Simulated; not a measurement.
# AlFH5Si with multiplicity 2: reaction (atom abstraction by a radical), part 3 of 4

How high is the barrier for the reaction (atom abstraction by a radical)? Relax the two ends, then run a nudged elastic band between them. Meant to form: F2–Si5; to break: Al1–F2. The start is a guess near the saddle point, from which both ends are pulled out.

UKS B3LYP/def2-SVP. Earlier steps stand in the parts before.

**6. Nudged elastic band**

crystal.atoms is end A as relaxed above, and neb.final_atoms is end B, turned to lie on A. With 5 inner images the band has 7 in all. The start path is listed, through a guess of the saddle.

input.yaml

```yaml
crystal:
  periodic: [false, false, false]
  atoms:
    - { symbol: Al, position_ang: [0.080262, 0.135597, -0.300977] }
    - { symbol: F, position_ang: [0.136794, 0.528928, 1.327038] }
    - { symbol: H, position_ang: [1.46411, -0.088046, -1.018638] }
    - { symbol: H, position_ang: [-1.348439, 0.031802, -0.955186] }
    - { symbol: Si, position_ang: [-0.202931, -0.356611, 4.273569] }
    - { symbol: H, position_ang: [-0.49078, -0.997091, 5.594804] }
    - { symbol: H, position_ang: [1.267778, -0.207035, 4.078544] }
    - { symbol: H, position_ang: [-0.906795, 0.952456, 4.163045] }
magnetization:
  spin_polarized: true
  initial_magnetization: 1
basis:
  gaussian: { orbitals: def2-SVP }
hamiltonian:
  xc: b3lyp
neb:
  order_check: false
  images: 5
  f_tol: 0.05
  max_iterations: 60
  final_atoms:
    - { symbol: Al, position_ang: [-0.00407443, 0.51874743, 0.14648784] }
    - { symbol: F, position_ang: [-0.06248873, -0.4350955, 2.01192677] }
    - { symbol: H, position_ang: [1.37775244, -0.11938113, -0.35670153] }
    - { symbol: H, position_ang: [-1.3815441, -0.07896305, -0.41759717] }
    - { symbol: Si, position_ang: [0.00604393, -0.03822791, 3.64546521] }
    - { symbol: H, position_ang: [-0.65581992, -1.16464182, 4.34484616] }
    - { symbol: H, position_ang: [1.44326287, 0.07677992, 3.98852825] }
    - { symbol: H, position_ang: [-0.72313307, 1.24078205, 3.79924348] }
  initial_path:
    images:
      - { positions_ang: [[0.080262, 0.135597, -0.300977], [0.136794, 0.528928, 1.327038], [1.46411, -0.088046, -1.018638], [-1.348439, 0.031802, -0.955186], [-0.202931, -0.356611, 4.273569], [-0.49078, -0.997091, 5.594804], [1.267778, -0.207035, 4.078544], [-0.906795, 0.952456, 4.163045]] }
      - { positions_ang: [[0.0528589, 0.08545662, -0.20063401], [0.09113385, 0.35214584, 1.53136029], [1.4252182, -0.04891647, -0.939591], [-1.34987439, -0.00205554, -0.89624439], [-0.13477765, -0.23386011, 4.12569899], [-0.56006621, -1.05458053, 5.17192559], [1.30456081, -0.13782972, 4.1577619], [-0.82905451, 1.03963991, 4.21192162]] }
      - { positions_ang: [[0.02545579, 0.03531625, -0.10029101], [0.0454737, 0.17536368, 1.73568257], [1.38632639, -0.00978695, -0.86054399], [-1.35130978, -0.03591308, -0.83730278], [-0.06662431, -0.11110922, 3.97782897], [-0.62935241, -1.11207006, 4.74904719], [1.34134362, -0.06862444, 4.23697981], [-0.75131401, 1.12682382, 4.26079825]] }
      - { positions_ang: [[-0.00194731, -0.01482413, 5.198e-05], [-0.00018645, -0.00141848, 1.94000486], [1.34743459, 0.02934258, -0.78149699], [-1.35274517, -0.06977063, -0.77836117], [0.00152904, 0.01164167, 3.82995896], [-0.69863862, -1.16955958, 4.32616878], [1.37812643, 0.00058084, 4.31619771], [-0.67357352, 1.21400773, 4.30967487]] }
      - { positions_ang: [[-0.00265635, 0.16303306, 0.04886393], [-0.02095387, -0.14597748, 1.96397883], [1.35754054, -0.02023199, -0.6398985], [-1.36234481, -0.07283477, -0.6581065], [0.003034, -0.00498152, 3.76846104], [-0.68436572, -1.16792033, 4.33239457], [1.39983858, 0.02598053, 4.20697456], [-0.69009337, 1.2229325, 4.13953107]] }
      - { positions_ang: [[-0.00336539, 0.34089025, 0.09767589], [-0.0417213, -0.29053649, 1.9879528], [1.36764649, -0.06980656, -0.49830002], [-1.37194446, -0.07589891, -0.53785184], [0.00453897, -0.02160472, 3.70696312], [-0.67009282, -1.16628107, 4.33862036], [1.42155073, 0.05138023, 4.0977514], [-0.70661322, 1.23185728, 3.96938728]] }
      - { positions_ang: [[-0.00407443, 0.51874743, 0.14648784], [-0.06248873, -0.4350955, 2.01192677], [1.37775244, -0.11938113, -0.35670153], [-1.3815441, -0.07896305, -0.41759717], [0.00604393, -0.03822791, 3.64546521], [-0.65581992, -1.16464182, 4.34484616], [1.44326287, 0.07677992, 3.98852825], [-0.72313307, 1.24078205, 3.79924348]] }
```

Started as:

```console
dft run input.yaml --threads 2 --pin off --max-ram 3072MiB --backend cpu --events-out ev --progress --plain --runs-dir out
```

The log of the run:

```text
Warning: RAYON_NUM_THREADS=2 ignored (pool sized by the plan → 2); use --threads N
Engine: dft, aarch64-unknown-linux-gnu
Functional definition: B3LYP
  parameter a0 = 0.2
  parameter ax = 0.72
  parameter ac = 0.81
  exchange = (1 - a0 - ax)*slater_x + ax*b88_x + a0*exact_x
  correlation = (1 - ac)*vwn_rpa_c + ac*lyp_c
757 factors; integrals over basis functions are off by at most 3.8e-4 eV
mean field evaluation 1: about -17264.6572 eV, gradient 2.6e1 eV
mean field evaluation 2: about -17259.6535 eV, gradient 4.9e1 eV
mean field evaluation 4: about -17267.0795 eV, gradient 4.8e-1 eV
mean field evaluation 8: about -17267.0860 eV, gradient 5.7e-3 eV
mean field -17267.08597225 eV, -634.5537054291 hartree, gradient 3.0e-5 eV, S^2 0.751494; 0 other end points of the search recorded, 0 dependent functions left out
[... 4 lines left out ...]
mean field -17266.95547473 eV, -634.5489097334 hartree, gradient 2.6e-5 eV, S^2 0.750901; 0 other end points of the search recorded, 0 dependent functions left out
[... 2 lines left out ...]
NEB end point (image 0): max|allowed force component| = 2.508e-2 eV/Å (the criterion of neb.relax_end_points is 1.000e-2)
NEB end point (image 6): max|allowed force component| = 2.779e-2 eV/Å (the criterion of neb.relax_end_points is 1.000e-2)
[... 2 lines left out ...]
mean field -17266.79927305 eV, -634.5431694275 hartree, gradient 2.6e-5 eV, S^2 0.751676; 0 other end points of the search recorded, 0 dependent functions left out
[... 4 lines left out ...]
mean field -17266.22476165 eV, -634.5220565231 hartree, gradient 3.0e-5 eV, S^2 0.752012; 3 other end points of the search recorded, 0 dependent functions left out
[... 4 lines left out ...]
mean field -17265.88788764 eV, -634.5096766316 hartree, gradient 1.3e-6 eV, S^2 0.751649; 3 other end points of the search recorded, 0 dependent functions left out
[... 4 lines left out ...]
mean field -17266.28406136 eV, -634.5242357474 hartree, gradient 2.1e-5 eV, S^2 0.751048; 3 other end points of the search recorded, 0 dependent functions left out
[... 3 lines left out ...]
mean field -17266.74855774 eV, -634.5413056744 hartree, gradient 3.1e-5 eV, S^2 0.750792; 0 other end points of the search recorded, 0 dependent functions left out
[... from here on, the SCF cycles and remarks between the steps are left out, and one step in 2 is shown ...]
NEB iter   1: max|band force component| = 2.772e0 eV/Å  barrier→ = 1.1981 eV  barrier← = 1.0676 eV  Δτ_max = 0.1952 Å  (291 SCF iters)
NEB iter   2: max|band force component| = 1.937e0 eV/Å  barrier→ = 1.1142 eV  barrier← = 0.9837 eV  Δτ_max = 0.2000 Å  (147 SCF iters)
NEB iter   4: max|band force component| = 1.580e0 eV/Å  barrier→ = 1.2533 eV  barrier← = 1.1228 eV  Δτ_max = 0.1017 Å  (158 SCF iters)
NEB iter   6: max|band force component| = 1.397e0 eV/Å  barrier→ = 0.7743 eV  barrier← = 0.6438 eV  Δτ_max = 0.1015 Å  (143 SCF iters)
NEB iter   8: max|band force component| = 1.055e0 eV/Å  barrier→ = 0.4931 eV  barrier← = 0.3626 eV  Δτ_max = 0.0498 Å  (131 SCF iters)
NEB iter  10: max|band force component| = 1.221e0 eV/Å  barrier→ = 0.4526 eV  barrier← = 0.3221 eV  CI = image 5  Δτ_max = 0.1960 Å  (134 SCF iters)
NEB iter  12: max|band force component| = 8.513e-1 eV/Å  barrier→ = 0.4013 eV  barrier← = 0.2708 eV  CI = image 5  Δτ_max = 0.1912 Å  (128 SCF iters)
NEB iter  14: max|band force component| = 1.027e0 eV/Å  barrier→ = 0.5908 eV  barrier← = 0.4603 eV  CI = image 5  Δτ_max = 0.2000 Å  (134 SCF iters)
NEB iter  16: max|band force component| = 8.599e-1 eV/Å  barrier→ = 0.3593 eV  barrier← = 0.2288 eV  CI = image 5  Δτ_max = 0.2000 Å  (134 SCF iters)
NEB iter  18: max|band force component| = 8.401e-1 eV/Å  barrier→ = 0.5216 eV  barrier← = 0.3911 eV  CI = image 5  Δτ_max = 0.2000 Å  (132 SCF iters)
NEB iter  20: max|band force component| = 5.734e-1 eV/Å  barrier→ = 0.4454 eV  barrier← = 0.3149 eV  CI = image 5  Δτ_max = 0.1995 Å  (138 SCF iters)
NEB iter  22: max|band force component| = 6.527e-1 eV/Å  barrier→ = 0.5548 eV  barrier← = 0.4243 eV  CI = image 5  Δτ_max = 0.1984 Å  (135 SCF iters)
NEB iter  24: max|band force component| = 5.530e-1 eV/Å  barrier→ = 0.5696 eV  barrier← = 0.4391 eV  CI = image 5  Δτ_max = 0.2000 Å  (127 SCF iters)
NEB iter  26: max|band force component| = 3.441e-1 eV/Å  barrier→ = 0.5646 eV  barrier← = 0.4341 eV  CI = image 5  Δτ_max = 0.1002 Å  (139 SCF iters)
NEB iter  28: max|band force component| = 5.730e-1 eV/Å  barrier→ = 0.5943 eV  barrier← = 0.4639 eV  CI = image 5  Δτ_max = 0.0998 Å  (132 SCF iters)
NEB iter  30: max|band force component| = 6.664e-1 eV/Å  barrier→ = 0.6048 eV  barrier← = 0.4743 eV  CI = image 5  Δτ_max = 0.1998 Å  (134 SCF iters)
NEB iter  32: max|band force component| = 5.509e-1 eV/Å  barrier→ = 0.5906 eV  barrier← = 0.4601 eV  CI = image 5  Δτ_max = 0.2000 Å  (139 SCF iters)
NEB iter  34: max|band force component| = 2.877e-1 eV/Å  barrier→ = 0.5720 eV  barrier← = 0.4415 eV  CI = image 5  Δτ_max = 0.1004 Å  (132 SCF iters)
NEB iter  36: max|band force component| = 1.316e-1 eV/Å  barrier→ = 0.5654 eV  barrier← = 0.4349 eV  CI = image 5  Δτ_max = 0.1005 Å  (130 SCF iters)
NEB iter  38: max|band force component| = 9.718e-2 eV/Å  barrier→ = 0.5638 eV  barrier← = 0.4333 eV  CI = image 5  Δτ_max = 0.0499 Å  (123 SCF iters)
NEB iter  40: max|band force component| = 5.607e-2 eV/Å  barrier→ = 0.5624 eV  barrier← = 0.4319 eV  CI = image 5  Δτ_max = 0.0503 Å  (124 SCF iters)
NEB iter  42: max|band force component| = 6.391e-2 eV/Å  barrier→ = 0.5615 eV  barrier← = 0.4310 eV  CI = image 5  Δτ_max = 0.0125 Å  (123 SCF iters)
NEB iter  44: max|band force component| = 6.968e-2 eV/Å  barrier→ = 0.5612 eV  barrier← = 0.4307 eV  CI = image 5  Δτ_max = 0.0062 Å  (112 SCF iters)
NEB iter  45: max|band force component| = 3.615e-2 eV/Å  barrier→ = 0.5611 eV  barrier← = 0.4306 eV  CI = image 5  Δτ_max = 0.0000 Å  (239 SCF iters)
[...]
this run last wrote the band of iteration 45 to <dir>
Error: NEB band stopped at iteration 45: every band force meets `neb.f_tol`, and the climbing image, 0.43 eV above the higher end point, is dissociated in a way that neither end point is, and its saddle order is undetermined (no order was read). Sites 0 and 1 (counted from 0) are 3.7 times as far apart as at the end point where they are nearer, so the climb may have torn a bond. Start a new band with more images (`neb.images`) or from another path (`neb.initial_path`). A path that does dissociate there converges only with that order determined (see `neb.climbing`), or under `neb.climbing: false`, which gives no saddle point. If the run saves its iterations (`checkpoint.write`), a resume makes this one's close again, and those of its solves that it does not hold; the last `neb_iteration` event holds every image's energy and geometry and what the close read of one, if anything (`data.images[]`: `lagrangian_ev`, `positions_ang`; `data.climbing_image`, where one climbs; `data.climbing_image_order`)
this run wrote the band of iteration 45 to <dir> as well, whether or not its events were kept: a new run's `neb.initial_path` can list its `images[].positions_ang`
a run's events are kept only if it was started with --events-out <file>, and are in that file
```

Wall time 7.2 min (2 threads of Arm Neoverse V1, shared host); peak memory 0.2 GiB.

**7. What the band shows**

The run ended unconverged after 45 band iterations. The table shows its last band, which is no minimum-energy path. Images 0 and 6 are the ends. Energies count from image 0; the path length is the program's own measure over all atoms.

| image | path (Å) | energy (eV) | F2–Si5 (Å) | Al1–F2 (Å) | band force (eV/Å) |
| --- | --- | --- | --- | --- | --- |
| 0 | 0.000 | 0.0000 | 3.10 | 1.68 | - |
| 1 | 3.611 | -0.2045 | 3.47 | 1.68 | 0.002 |
| 2 | 7.222 | -0.2066 | 3.62 | 1.68 | 0.002 |
| 3 | 10.832 | 0.1285 | 1.68 | 2.10 | 0.034 |
| 4 | 14.456 | 0.1767 | 1.68 | 2.23 | 0.036 |
| 5* | 18.084 | 0.5611 | 1.63 | 6.15 | 0.016 |
| 6 | 22.907 | 0.1305 | 1.68 | 2.10 | - |

The star marks the climbing image.

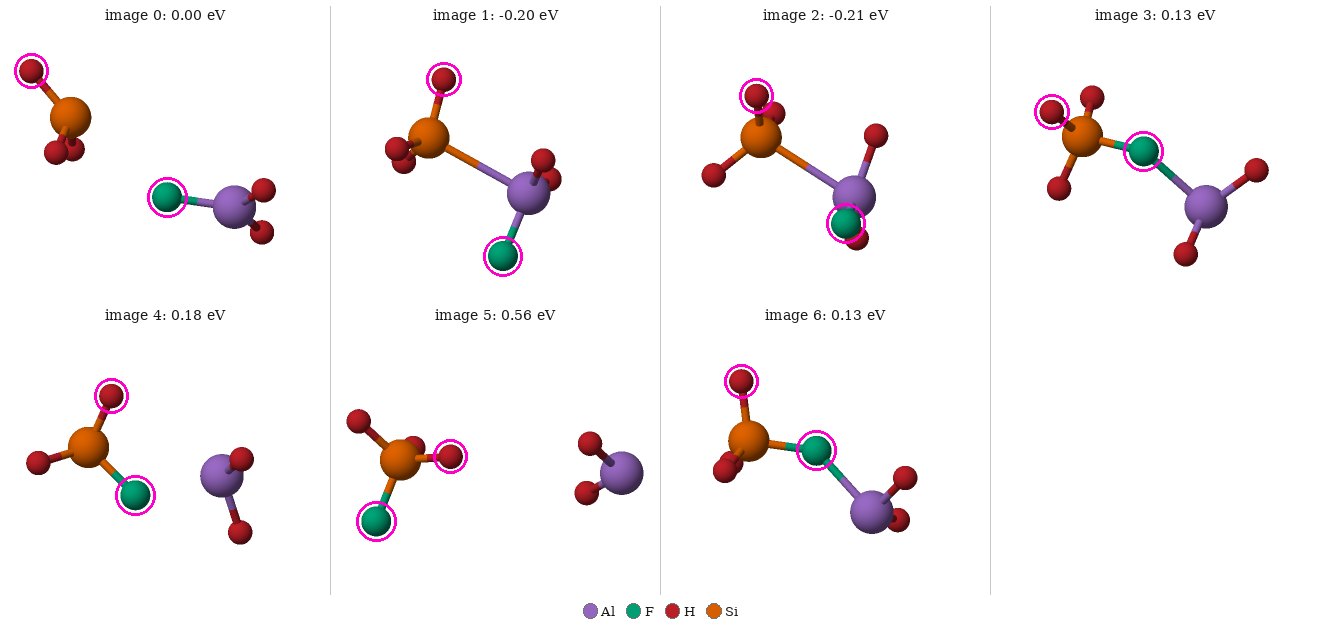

The images of the last band, seen from a free direction. Ringed: H6, F2. Sticks join atoms closer than a bonding distance in each image.

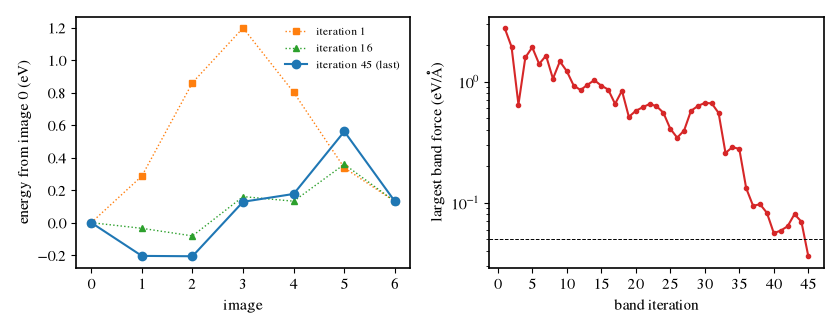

Left: energy of each image for early iterations and the last one (lines only join the points; early values far above the last band run off the scale). Right: the largest band force by iteration, with the threshold dashed.

How the highest energy settled:

```csv
iteration,highest image above image 0 (eV),largest band force (eV/Å)
1,1.1981,2.772
5,0.9387,1.917
9,0.4510,1.468
13,0.6680,0.940
17,0.3301,0.654
21,0.5207,0.613
25,0.5647,0.408
29,0.5995,0.629
33,0.5792,0.257
37,0.5646,0.094
41,0.5618,0.059
45,0.5611,0.036
```

Positions of all images (Å):

```xyz
8
image=0 dE=0.0000
Al    0.080    0.136   -0.301
F     0.137    0.529    1.327
H     1.464   -0.088   -1.019
H    -1.348    0.032   -0.955
Si   -0.203   -0.357    4.274
H    -0.491   -0.997    5.595
H     1.268   -0.207    4.079
H    -0.907    0.952    4.163
8
image=1 dE=-0.2045
Al    0.042    0.162    0.644
F     0.484    1.783    0.637
H     1.219   -0.887    0.452
H    -1.507   -0.145    0.468
Si   -0.049   -0.190    3.447
H    -0.489   -1.597    3.647
H     1.335    0.065    3.928
H    -1.034    0.808    3.940
8
image=2 dE=-0.2066
Al    0.009    0.315    0.698
F    -1.126    1.532    0.484
H     1.521    0.673    0.404
H    -0.583   -1.174    0.761
Si    0.033   -0.258    3.408
H    -1.350   -0.665    3.770
H     1.010   -1.376    3.489
H     0.487    0.954    4.147
8
image=3 dE=0.1285
Al    0.390    0.177    0.151
F    -0.483   -0.218    2.019
H    -0.019    1.727    0.083
H    -0.462   -0.864   -0.714
Si    0.053   -0.206    3.615
H    -1.174    0.003    4.416
H     0.675   -1.526    3.863
H     1.020    0.907    3.730
8
image=4 dE=0.1767
Al    0.188   -0.562    0.311
F     0.057    0.827    2.053
H     1.304    0.193   -0.546
H    -1.347   -0.522   -0.144
Si   -0.027    0.137    3.586
H    -1.029   -0.941    3.475
H     1.335   -0.337    3.919
H    -0.481    1.205    4.507
8
image=5 dE=0.5611
Al   -0.176   -1.161   -1.279
F     0.622    2.113    3.866
H     1.220   -0.909   -0.529
H    -1.524   -1.014   -0.421
Si    0.082    0.577    3.877
H    -0.774    0.365    2.681
H     1.256   -0.336    3.846
H    -0.705    0.364    5.121
8
image=6 dE=0.1305
Al   -0.004    0.519    0.146
F    -0.062   -0.435    2.012
H     1.378   -0.119   -0.357
H    -1.382   -0.079   -0.418
Si    0.006   -0.038    3.645
H    -0.656   -1.165    4.345
H     1.443    0.077    3.989
H    -0.723    1.241    3.799
```

(Part 3 of 4 ends here.)
